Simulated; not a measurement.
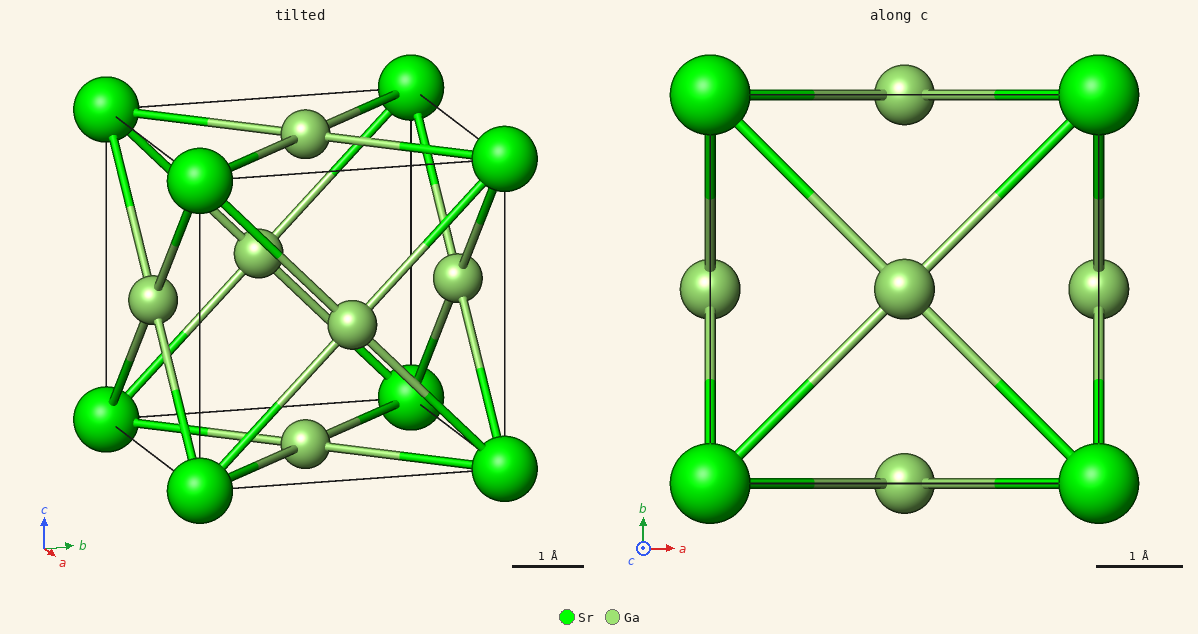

View slightly off an axis and along the c axis, drawn as a ball-and-stick model. The parallelepiped is the conventional unit cell.

SrGa₃, Cu₃Au (L1₂) type, space group Pm-3m (No. 221), a = 4.528 Å, b = 4.528 Å, c = 4.528 Å, α = 90.00°, β = 90.00°, γ = 90.00°. The initial geometry was a structure type filled with these elements by a generator (whether the compound takes this form wasn't checked). The cell was then set to another volume. An electronic-structure calculation with the program was run on it.

This one geometry was computed with an electronic-structure code (DFT, plane waves, PAW) at five levels of theory: PBE, r2SCAN, PBEsol, PBE with spin-orbit coupling and LDA.

Which level gives the highest pressure at this volume, and what does that say about its equilibrium volume?

Highest: PBE (0.0 GPa) and PBE with spin-orbit coupling (0.0 GPa), which points to the largest equilibrium volume. Lowest, with the smallest volume: LDA (-4.3 GPa). Levels within 0.5 GPa of each other can't be told apart.

How does the band gap change with the level of theory?

All levels give a metal.

Collect the results in a table.

| level | cutoff (eV) | k-mesh of the run's cell | gap (eV) | pressure (GPa) |
| --- | --- | --- | --- | --- |
| PBE | 420 | 8×8×8 | metal | 0.0 |
| r2SCAN | 500 | 8×8×8 | metal | -1.2 |
| PBEsol | 420 | 8×8×8 | metal | -2.7 |
| PBE with spin-orbit coupling | 420 | 8×8×8 | metal | 0.0 |
| LDA | 420 | 8×8×8 | metal | -4.3 |

Gaps are taken on the k-mesh, the band path or extra points of each run.

Wall times with 4 atoms in the input: PBE single point, 2.9 s; PBEsol single point, 3.6 s; LDA single point, 3.7 s; r2SCAN single point, 11 s; PBE single point with spin-orbit coupling, 30 s. They ran on 2 threads of Arm Neoverse V1. Launch command: `dft run input.yaml --threads 2 --pin off --max-ram 2662MiB --backend cpu --events-out ev --progress --plain --runs-dir out`. The times give a sense of scale, and aren't a controlled comparison. The hosts were shared, so the times are rough. The program was a development build.
